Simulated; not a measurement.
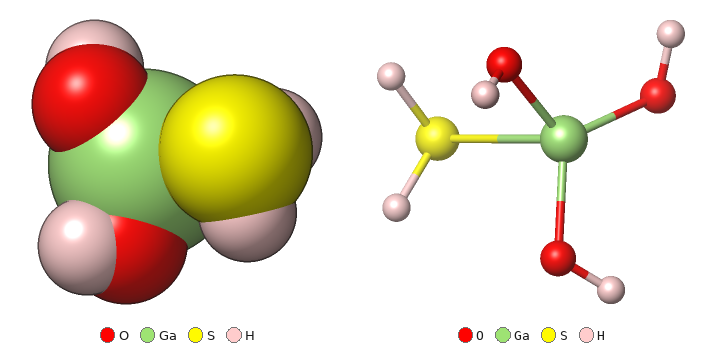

Both panels show the same species.

The geometry was computed by an optimisation with PBE0-D4/def2-TZVP. No frequency run is at hand to confirm it as a minimum.

What does the picture show?

It has 10 atoms: 1 gallium, 5 hydrogen, 3 oxygen and 1 sulfur (GaH₅O₃S). As SMILES it reads `[OH][Ga-]([OH])([OH])[SH2+]`. This geometry has C1 symmetry. Coordination, clear cases only: 3 O bent; 1 S trigonal pyramidal.

The PBE0-D4/def2-TZVP relaxation behind this took 3.6 min of wall time on one NVIDIA H100 GPU, with 2 threads of AMD EPYC 7R13. Shared host and GPU; development build.
